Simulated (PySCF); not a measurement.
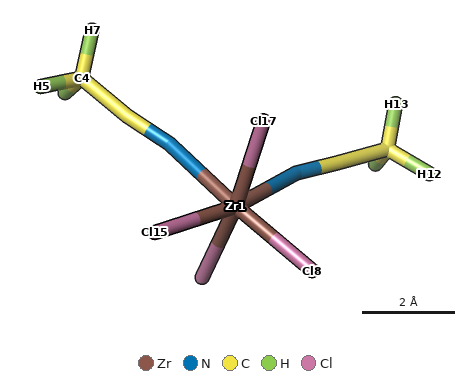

**Figure 1.** The structure as given in the input (stick view, seen at a tilt; atoms are numbered from 1 in the order of the input). Sticks mark near contacts. Bond lengths as drawn: Cl–Zr 2.24 to 2.46 Å, C–C 1.40 to 1.42 Å, C–H 1.01 to 1.19 Å, C–N 1.14 to 1.15 Å and N–Zr 2.23 to 2.27 Å.

**Run report: C$_{4}$H$_{6}$Cl$_{4}$N$_{2}$Zr, geometry relaxation (part 1 of 2)**

C$_{4}$H$_{6}$Cl$_{4}$N$_{2}$Zr (cis-Zr(NCMe)2Cl4), SMILES CC#[N]->[Zr]([Cl])([Cl])([Cl])([Cl])<-[N]#CC, computed with PBE0-D3(BJ)/def2-SVP geometry optimisation, gas phase (PySCF 2.14.0).

The run did not end well. It belongs to a series of runs on one base structure; here: cis, NCMe.

What the program printed
```
step   0  E = -2152.00737734  max force = 0.088764
step   1  E = -2152.02965714  max force = 0.057559
step   2  E = -2152.04084003  max force = 0.010517
step   3  E = -2152.04208787  max force = 0.002292
step   4  E = -2152.04232861  max force = 0.002486
step   5  E = -2152.04242407  max force = 0.002378
step   6  E = -2152.04256480  max force = 0.002340
step   7  E = -2152.04264489  max force = 0.001909
step   8  E = -2152.04267842  max force = 0.001966
step   9  E = -2152.04267493  max force = 0.000848
step  10  E = -2152.04267585  max force = 0.001365
step  11  E = -2152.04269724  max force = 0.001310
step  12  E = -2152.04271199  max force = 0.001281
step  13  E = -2152.04272486  max force = 0.001242
step  14  E = -2152.04273611  max force = 0.001197
step  15  E = -2152.04274592  max force = 0.001148
step  16  E = -2152.04275415  max force = 0.001097
step  17  E = -2152.04275773  max force = 0.001072
step  18  E = -2152.04275952  max force = 0.001057
step  19  E = -2152.04276035  max force = 0.001049
step  20  E = -2152.04276073  max force = 0.001045
step  21  E = -2152.04276093  max force = 0.001045
step  22  E = -2152.04276102  max force = 0.001043
step  23  E = -2152.04276107  max force = 0.001044
step  24  E = -2152.04276112  max force = 0.001043
step  25  E = -2152.04276117  max force = 0.001043
step  26  E = -2152.04276122  max force = 0.001042
step  27  E = -2152.04276127  max force = 0.001042
step  28  E = -2152.04276132  max force = 0.001041
step  29  E = -2152.04276137  max force = 0.001040
step  30  E = -2152.04276142  max force = 0.001041
optimisation not converged
```

Trajectory as extended XYZ (Å, eV, eV/Å), 28 of the 31 frames kept, from step=0 to step=30
```
17
Properties=species:S:1:pos:R:3:forces:R:3 step=0 energy=-58559.10346
Zr   -1.3310    0.0019   -1.4025   -1.6889   3.2345  -0.6701
N    -1.2011    0.0029    0.8651   -0.0807  -0.0069  -1.4936
C    -1.4595   -0.0283    1.9719    1.1826   0.0624   1.4689
C    -1.5364   -0.0610    3.3888   -4.5644  -0.8087   0.0348
H    -2.7182   -0.1178    3.5515    2.2008   0.0979   0.1256
H    -1.2234    0.8343    3.8615    0.7116   1.1599   0.5214
H    -1.1425   -0.9675    3.8167    0.5372  -0.5287   0.2156
Cl   -1.1211    0.1469   -3.7115    0.2417  -0.0199  -0.8344
N     0.8881    0.0416   -1.1496    0.7454  -0.1070  -0.0578
C     2.0192   -0.0066   -1.3515   -1.3080   0.1846   0.1296
C     3.4103   -0.0447   -1.5410   -0.0453   2.8164  -2.1160
H     3.6774   -0.0693   -2.6134   -0.2150   0.0342   0.1206
H     3.7589   -0.8920   -1.1098    1.6420  -3.0179   1.7438
H     3.8327    0.8671   -1.1119    0.3174   0.0530   0.2013
Cl   -3.6864    0.0854   -1.1766   -0.2744  -0.0298   0.1306
Cl   -1.0573    2.4216   -1.0432    0.1644  -0.1842   0.1110
Cl   -1.1381   -2.2150   -1.1843    0.4336  -2.9397   0.3688
17
Properties=species:S:1:pos:R:3:forces:R:3 step=1 energy=-58559.70973
Zr   -1.3162    0.0086   -1.3805   -1.2916   1.9525  -0.5269
N    -1.2127    0.0037    0.9147   -0.2939  -0.0932   0.2006
C    -1.4904   -0.0271    2.0310    1.1203   0.0762   0.1037
C    -1.6678   -0.0602    3.4533   -2.9598  -0.3514  -0.0862
H    -2.8104   -0.1111    3.5832    1.3127   0.0627   0.0921
H    -1.3536    0.8523    3.9433    0.4617   0.3859   0.1727
H    -1.2807   -0.9742    3.9011    0.4028  -0.1482   0.0845
Cl   -1.0806    0.1573   -3.7087    0.1318  -0.0378  -0.4037
N     0.9419    0.0447   -1.1843    0.7064  -0.1450  -0.1025
C     2.0707    0.0013   -1.4116   -0.5646   0.0968   0.1687
C     3.4797   -0.0335   -1.6457   -0.0135   0.8737  -0.7952
H     3.6982   -0.0517   -2.7262   -0.1513   0.0077   0.0470
H     3.8811   -0.9210   -1.2091    0.6022  -0.8802   0.5848
H     3.9265    0.8759   -1.2257    0.1714  -0.0338   0.1312
Cl   -3.6744    0.0935   -1.1079   -0.0741  -0.0358   0.0314
Cl   -1.0255    2.4192   -1.0026    0.1270  -0.2921   0.0598
Cl   -1.1144   -2.2783   -1.1639    0.3125  -1.4379   0.2382
17
Properties=species:S:1:pos:R:3:forces:R:3 step=2 energy=-58560.01403
Zr   -1.3782    0.0495   -1.4240   -0.5041   0.5408  -0.2889
N    -1.2003    0.0166    0.9318   -0.2157  -0.0468   0.2454
C    -1.4457   -0.0230    2.0582    0.2656   0.0279  -0.1864
C    -1.7250   -0.0711    3.4737    0.0766  -0.0288  -0.0818
H    -2.8014   -0.1192    3.6195   -0.4841  -0.0124   0.0181
H    -1.3601    0.8408    3.9642    0.1541  -0.0540   0.0512
H    -1.2897   -0.9784    3.9143    0.1489   0.0800   0.0488
Cl   -1.1358    0.1638   -3.7768    0.0779  -0.0673   0.0676
N     0.9576    0.0508   -1.1945    0.1599  -0.1179  -0.1727
C     2.0910    0.0062   -1.3973   -0.0214   0.0678   0.1389
C     3.5150   -0.0334   -1.6369   -0.0603   0.0939  -0.1197
H     3.6995   -0.0615   -2.7208   -0.0075  -0.0020  -0.0008
H     3.9428   -0.9323   -1.1796    0.0775  -0.0837   0.0724
H     3.9874    0.8668   -1.2179    0.0117  -0.0354   0.0179
Cl   -3.7372    0.1122   -1.1630    0.1081  -0.0343   0.0432
Cl   -1.0396    2.4127   -1.0510    0.0731  -0.0803   0.0744
Cl   -1.1088   -2.3012   -1.1395    0.1398  -0.2476   0.0720
17
Properties=species:S:1:pos:R:3:forces:R:3 step=3 energy=-58560.04798
Zr   -1.3566    0.0680   -1.3941   -0.1179   0.1015  -0.0497
N    -1.2346    0.0253    0.9842   -0.0514  -0.0678  -0.0069
C    -1.4958   -0.0162    2.1056    0.0260   0.0022  -0.0018
C    -1.8347   -0.0683    3.5103   -0.0722  -0.0004   0.0032
H    -2.9301   -0.1212    3.6258    0.0980   0.0088  -0.0534
H    -1.4653    0.8371    4.0140    0.0053  -0.0501   0.0216
H    -1.3859   -0.9629    3.9663    0.0110   0.0375   0.0245
Cl   -1.0645    0.1640   -3.7382   -0.0143  -0.0156   0.0144
N     1.0119    0.0505   -1.2314    0.0015  -0.0538  -0.0809
C     2.1416    0.0053   -1.4523    0.0522   0.0404   0.1062
C     3.5602   -0.0402   -1.7314   -0.0299  -0.0469  -0.0021
H     3.7108   -0.0643   -2.8204    0.0145  -0.0038  -0.0010
H     4.0034   -0.9438   -1.2861   -0.0243   0.0353  -0.0182
H     4.0523    0.8520   -1.3189   -0.0035  -0.0050   0.0004
Cl   -3.7015    0.1037   -1.0980   -0.0248  -0.0364  -0.0331
Cl   -1.0120    2.4089   -0.9694    0.0877   0.0201   0.0209
Cl   -1.0278   -2.2984   -1.1057    0.0420   0.0340   0.0560
17
Properties=species:S:1:pos:R:3:forces:R:3 step=4 energy=-58560.05454
Zr   -1.4009    0.0890   -1.4338    0.0438  -0.0413   0.0390
N    -1.2404    0.0306    0.9477   -0.0821   0.0151  -0.0541
C    -1.4661   -0.0182    2.0762   -0.0058  -0.0010   0.0449
C    -1.7732   -0.0814    3.4885    0.0058   0.0128   0.0179
H    -2.8670   -0.1297    3.6240    0.1279   0.0033  -0.0199
H    -1.3813    0.8133    3.9953   -0.0442  -0.0221  -0.0125
H    -1.3107   -0.9759    3.9308   -0.0379  -0.0011  -0.0071
Cl   -1.1081    0.1531   -3.7769    0.0024  -0.0276   0.0113
N     0.9748    0.0568   -1.2317   -0.0325  -0.0621  -0.1038
C     2.1107    0.0107   -1.4176    0.0536   0.0178   0.0613
C     3.5354   -0.0413   -1.6639    0.0071  -0.0901   0.0560
H     3.7122   -0.0771   -2.7486    0.0093  -0.0024   0.0012
H     3.9678   -0.9419   -1.1975   -0.0549   0.0803  -0.0494
H     4.0212    0.8527   -1.2481   -0.0017   0.0048  -0.0044
Cl   -3.7477    0.1133   -1.1640    0.0026   0.0096   0.0048
Cl   -0.9885    2.4227   -1.0306   -0.0119   0.0077   0.0457
Cl   -1.0667   -2.2773   -1.0895    0.0186   0.0960  -0.0310
17
Properties=species:S:1:pos:R:3:forces:R:3 step=6 energy=-58560.06096
Zr   -1.4398    0.1100   -1.4708    0.0784  -0.0087   0.0734
N    -1.2808    0.0369    0.9051   -0.0897  -0.0084  -0.0001
C    -1.4591   -0.0165    2.0419    0.0850   0.0031  -0.0080
C    -1.6965   -0.0855    3.4660    0.0848  -0.0013  -0.0165
H    -2.7768   -0.1373    3.6438   -0.1203  -0.0111   0.0440
H    -1.2927    0.8080    3.9616    0.0062   0.0217  -0.0066
H    -1.2188   -0.9813    3.8867    0.0021  -0.0200  -0.0123
Cl   -1.1363    0.1661   -3.8110   -0.0046   0.0168  -0.0190
N     0.9356    0.0565   -1.2673   -0.0072  -0.0002  -0.0788
C     2.0781    0.0076   -1.4057   -0.0301   0.0071   0.0431
C     3.5097   -0.0556   -1.5930    0.0157   0.0228  -0.0205
H     3.7338   -0.0878   -2.6691   -0.0047  -0.0012  -0.0028
H     3.9105   -0.9607   -1.1174    0.0142  -0.0255   0.0207
H     3.9862    0.8326   -1.1543    0.0008  -0.0080   0.0055
Cl   -3.7866    0.1199   -1.2043   -0.0037   0.0124  -0.0030
Cl   -1.0150    2.4341   -1.0112   -0.0069   0.0032  -0.0128
Cl   -1.0801   -2.2476   -1.1407   -0.0198  -0.0027  -0.0062
17
Properties=species:S:1:pos:R:3:forces:R:3 step=7 energy=-58560.06314
Zr   -1.4694    0.1292   -1.4992    0.0552   0.0229   0.0253
N    -1.3212    0.0373    0.8729   -0.0556   0.0105   0.0172
C    -1.4547   -0.0218    2.0154    0.0698   0.0042  -0.0213
C    -1.6291   -0.0971    3.4479   -0.0981  -0.0186   0.0061
H    -2.7039   -0.1455    3.6782    0.0134  -0.0031  -0.0030
H    -1.2029    0.7942    3.9275    0.0332   0.0125   0.0112
H    -1.1411   -1.0000    3.8403    0.0262  -0.0056   0.0043
Cl   -1.1589    0.1871   -3.8398   -0.0184   0.0210  -0.0080
N     0.9034    0.0549   -1.3054    0.0010   0.0103  -0.0388
C     2.0501    0.0041   -1.4003   -0.0340  -0.0044   0.0349
C     3.4874   -0.0653   -1.5311    0.0024   0.0730  -0.0682
H     3.7539   -0.0974   -2.5976   -0.0062  -0.0016  -0.0019
H     3.8641   -0.9720   -1.0429    0.0357  -0.0715   0.0521
H     3.9508    0.8206   -1.0741   -0.0006  -0.0116   0.0103
Cl   -3.8164    0.1518   -1.2319   -0.0025   0.0255  -0.0125
Cl   -1.0149    2.4462   -1.0267   -0.0123  -0.0003  -0.0002
Cl   -1.1259   -2.2269   -1.1729   -0.0091  -0.0633  -0.0075
17
Properties=species:S:1:pos:R:3:forces:R:3 step=8 energy=-58560.06405
Zr   -1.4997    0.1474   -1.5282    0.0319  -0.0054  -0.0073
N    -1.3553    0.0359    0.8416   -0.0169  -0.0097   0.0065
C    -1.4419   -0.0281    1.9881    0.0291   0.0012  -0.0064
C    -1.5577   -0.1081    3.4266   -0.1011  -0.0138   0.0108
H    -2.6222   -0.1477    3.7048    0.0333  -0.0008  -0.0228
H    -1.1024    0.7783    3.8892    0.0281  -0.0059   0.0144
H    -1.0618   -1.0178    3.7928    0.0250   0.0056   0.0088
Cl   -1.1912    0.2215   -3.8689   -0.0205   0.0328  -0.0008
N     0.8702    0.0495   -1.3400   -0.0019  -0.0093  -0.0042
C     2.0195   -0.0031   -1.3904   -0.0088  -0.0153   0.0148
C     3.4612   -0.0753   -1.4661   -0.0089   0.0562  -0.0603
H     3.7687   -0.1011   -2.5217   -0.0047  -0.0026   0.0010
H     3.8169   -0.9865   -0.9688    0.0231  -0.0552   0.0382
H     3.9080    0.8062   -0.9849    0.0004  -0.0076   0.0072
Cl   -3.8459    0.1977   -1.2629   -0.0070   0.0396  -0.0121
Cl   -1.0044    2.4482   -1.0227   -0.0106   0.0305   0.0047
Cl   -1.1907   -2.2175   -1.2282    0.0095  -0.0403   0.0074
17
Properties=species:S:1:pos:R:3:forces:R:3 step=9 energy=-58560.06396
Zr   -1.5183    0.1774   -1.5451   -0.0088  -0.0051  -0.0339
N    -1.3854    0.0321    0.8231    0.0396   0.0122  -0.0058
C    -1.4328   -0.0406    1.9713   -0.0249   0.0050   0.0149
C    -1.5071   -0.1280    3.4126   -0.0187  -0.0085  -0.0018
H    -2.5616   -0.1594    3.7244    0.0091   0.0012  -0.0209
H    -1.0256    0.7512    3.8643    0.0023  -0.0244   0.0080
H    -1.0063   -1.0439    3.7575    0.0087   0.0112   0.0081
Cl   -1.2160    0.2819   -3.8853   -0.0239   0.0227   0.0076
N     0.8483    0.0398   -1.3742   -0.0070   0.0152   0.0436
C     1.9981   -0.0192   -1.3889    0.0271  -0.0128  -0.0132
C     3.4420   -0.0948   -1.4238   -0.0182  -0.0120  -0.0101
H     3.7796   -0.1147   -2.4702   -0.0003  -0.0024   0.0027
H     3.7819   -1.0108   -0.9197   -0.0038   0.0016  -0.0049
H     3.8755    0.7820   -0.9224    0.0013  -0.0015  -0.0024
Cl   -3.8624    0.2726   -1.2766   -0.0023   0.0287  -0.0169
Cl   -0.9992    2.4707   -1.0213    0.0166  -0.0172   0.0275
Cl   -1.2392   -2.1968   -1.2654    0.0032  -0.0141  -0.0026
17
Properties=species:S:1:pos:R:3:forces:R:3 step=10 energy=-58560.06398
Zr   -1.5220    0.1988   -1.5476   -0.0529  -0.0266  -0.0437
N    -1.3950    0.0243    0.8192    0.0702  -0.0227  -0.0204
C    -1.4253   -0.0534    1.9676   -0.0686   0.0087   0.0306
C    -1.4900   -0.1430    3.4096    0.0343   0.0002  -0.0065
H    -2.5426   -0.1578    3.7291    0.0149   0.0033  -0.0168
H    -0.9872    0.7261    3.8589   -0.0257  -0.0223   0.0000
H    -0.9980   -1.0657    3.7496   -0.0135   0.0061   0.0000
Cl   -1.2356    0.3489   -3.8868   -0.0119   0.0221   0.0182
N     0.8408    0.0268   -1.3906   -0.0074  -0.0169   0.0647
C     1.9905   -0.0371   -1.3915    0.0390  -0.0003  -0.0425
C     3.4350   -0.1101   -1.4152   -0.0173  -0.0662   0.0458
H     3.7815   -0.1148   -2.4587    0.0022   0.0001   0.0002
H     3.7733   -1.0329   -0.9183   -0.0263   0.0510  -0.0433
H     3.8609    0.7600   -0.8958    0.0035   0.0047  -0.0137
Cl   -3.8631    0.3503   -1.2779    0.0122   0.0218  -0.0112
Cl   -0.9564    2.4693   -0.9761    0.0269  -0.0141   0.0234
Cl   -1.2953   -2.1902   -1.3154    0.0205   0.0511   0.0152
17
Properties=species:S:1:pos:R:3:forces:R:3 step=11 energy=-58560.06457
Zr   -1.5162    0.1981   -1.5416   -0.0491  -0.0253  -0.0383
N    -1.3915    0.0219    0.8252    0.0674  -0.0244  -0.0105
C    -1.4292   -0.0548    1.9735   -0.0644   0.0113   0.0142
C    -1.5040   -0.1424    3.4149    0.0418  -0.0042  -0.0066
H    -2.5587   -0.1554    3.7263    0.0051   0.0034  -0.0102
H    -1.0029    0.7260    3.8668   -0.0248  -0.0119   0.0012
H    -1.0152   -1.0648    3.7598   -0.0141  -0.0012  -0.0004
Cl   -1.2306    0.3515   -3.8804   -0.0111   0.0218   0.0134
N     0.8467    0.0246   -1.3871   -0.0036  -0.0183   0.0629
C     1.9964   -0.0388   -1.3954    0.0216   0.0043  -0.0453
C     3.4404   -0.1098   -1.4292   -0.0100  -0.0531   0.0446
H     3.7801   -0.1126   -2.4750    0.0014   0.0012  -0.0002
H     3.7831   -1.0322   -0.9360   -0.0192   0.0337  -0.0356
H     3.8687    0.7599   -0.9110    0.0035   0.0053  -0.0164
Cl   -3.8569    0.3523   -1.2720    0.0088   0.0210  -0.0110
Cl   -0.9481    2.4668   -0.9667    0.0275  -0.0110   0.0229
Cl   -1.2907   -2.1910   -1.3118    0.0196   0.0474   0.0154
17
Properties=species:S:1:pos:R:3:forces:R:3 step=12 energy=-58560.06497
Zr   -1.5107    0.1974   -1.5359   -0.0460  -0.0206  -0.0352
N    -1.3893    0.0194    0.8307    0.0659  -0.0232  -0.0081
C    -1.4337   -0.0561    1.9789   -0.0602   0.0129   0.0060
C    -1.5168   -0.1417    3.4198    0.0415  -0.0092  -0.0047
H    -2.5733   -0.1533    3.7248    0.0016   0.0038  -0.0072
H    -1.0173    0.7262    3.8737   -0.0233  -0.0040   0.0029
H    -1.0310   -1.0640    3.7687   -0.0138  -0.0058  -0.0001
Cl   -1.2248    0.3533   -3.8743   -0.0123   0.0215   0.0092
N     0.8522    0.0224   -1.3847   -0.0039  -0.0177   0.0626
C     2.0019   -0.0401   -1.3996    0.0115   0.0069  -0.0462
C     3.4455   -0.1094   -1.4422   -0.0062  -0.0368   0.0391
H     3.7791   -0.1107   -2.4899    0.0007   0.0023  -0.0001
H     3.7918   -1.0313   -0.9521   -0.0113   0.0137  -0.0262
H     3.8757    0.7601   -0.9252    0.0033   0.0060  -0.0186
Cl   -3.8511    0.3536   -1.2660    0.0056   0.0207  -0.0122
Cl   -0.9405    2.4649   -0.9590    0.0279  -0.0103   0.0236
Cl   -1.2862   -2.1913   -1.3075    0.0190   0.0396   0.0151
17
Properties=species:S:1:pos:R:3:forces:R:3 step=13 energy=-58560.06532
Zr   -1.5053    0.1966   -1.5302   -0.0431  -0.0170  -0.0325
N    -1.3869    0.0169    0.8363    0.0639  -0.0221  -0.0068
C    -1.4381   -0.0574    1.9843   -0.0567   0.0139   0.0021
C    -1.5297   -0.1411    3.4246    0.0419  -0.0128  -0.0032
H    -2.5879   -0.1511    3.7232    0.0000   0.0043  -0.0052
H    -1.0315    0.7266    3.8804   -0.0230   0.0013   0.0036
H    -1.0469   -1.0633    3.7777   -0.0142  -0.0087  -0.0003
Cl   -1.2193    0.3551   -3.8683   -0.0129   0.0211   0.0060
N     0.8577    0.0200   -1.3820   -0.0030  -0.0173   0.0614
C     2.0073   -0.0415   -1.4037    0.0048   0.0088  -0.0465
C     3.4505   -0.1089   -1.4552   -0.0041  -0.0268   0.0369
H     3.7780   -0.1085   -2.5048    0.0001   0.0032  -0.0002
H     3.8007   -1.0305   -0.9683   -0.0063   0.0009  -0.0206
H     3.8827    0.7603   -0.9393    0.0031   0.0068  -0.0204
Cl   -3.8455    0.3551   -1.2603    0.0032   0.0205  -0.0129
Cl   -0.9326    2.4628   -0.9508    0.0278  -0.0094   0.0239
Cl   -1.2819   -2.1917   -1.3035    0.0184   0.0332   0.0148
17
Properties=species:S:1:pos:R:3:forces:R:3 step=14 energy=-58560.06562
Zr   -1.4998    0.1958   -1.5245   -0.0408  -0.0136  -0.0305
N    -1.3843    0.0143    0.8419    0.0616  -0.0210  -0.0060
C    -1.4423   -0.0587    1.9896   -0.0536   0.0145   0.0001
C    -1.5424   -0.1404    3.4294    0.0429  -0.0153  -0.0021
H    -2.6024   -0.1487    3.7216   -0.0008   0.0048  -0.0038
H    -1.0457    0.7269    3.8871   -0.0233   0.0049   0.0037
H    -1.0628   -1.0627    3.7866   -0.0149  -0.0107  -0.0006
Cl   -1.2140    0.3571   -3.8623   -0.0134   0.0207   0.0039
N     0.8631    0.0177   -1.3792   -0.0025  -0.0169   0.0598
C     2.0127   -0.0428   -1.4078    0.0014   0.0101  -0.0464
C     3.4555   -0.1083   -1.4681   -0.0027  -0.0214   0.0370
H     3.7768   -0.1063   -2.5196   -0.0003   0.0040  -0.0004
H     3.8096   -1.0299   -0.9844   -0.0034  -0.0068  -0.0178
H     3.8897    0.7606   -0.9534    0.0029   0.0076  -0.0220
Cl   -3.8399    0.3566   -1.2547    0.0017   0.0202  -0.0134
Cl   -0.9246    2.4606   -0.9425    0.0275  -0.0088   0.0239
Cl   -1.2777   -2.1923   -1.2995    0.0179   0.0276   0.0145
17
Properties=species:S:1:pos:R:3:forces:R:3 step=16 energy=-58560.06612
Zr   -1.4889    0.1941   -1.5130   -0.0364  -0.0092  -0.0270
N    -1.3791    0.0090    0.8531    0.0564  -0.0191  -0.0041
C    -1.4507   -0.0613    2.0002   -0.0484   0.0150  -0.0015
C    -1.5678   -0.1390    3.4389    0.0452  -0.0184  -0.0004
H    -2.6312   -0.1440    3.7184   -0.0011   0.0057  -0.0021
H    -1.0739    0.7279    3.9003   -0.0249   0.0089   0.0030
H    -1.0945   -1.0614    3.8042   -0.0164  -0.0127  -0.0015
Cl   -1.2038    0.3610   -3.8504   -0.0138   0.0198   0.0011
N     0.8741    0.0128   -1.3735   -0.0011  -0.0161   0.0558
C     2.0233   -0.0454   -1.4159   -0.0011   0.0114  -0.0450
C     3.4654   -0.1072   -1.4937   -0.0013  -0.0181   0.0402
H     3.7741   -0.1016   -2.5490   -0.0009   0.0050  -0.0005
H     3.8275   -1.0288   -1.0166   -0.0015  -0.0129  -0.0167
H     3.9035    0.7612   -0.9815    0.0025   0.0091  -0.0245
Cl   -3.8287    0.3598   -1.2438   -0.0002   0.0195  -0.0138
Cl   -0.9081    2.4560   -0.9256    0.0263  -0.0079   0.0234
Cl   -1.2696   -2.1938   -1.2917    0.0166   0.0199   0.0137
```

The PBE0-D3(BJ)/def2-SVP geometry optimisation behind this (17 atoms in its input) lasted 33 min of wall time on one thread of Arm Neoverse N1, with a peak memory of 1.3 GiB. The host was shared, so the time is rough.
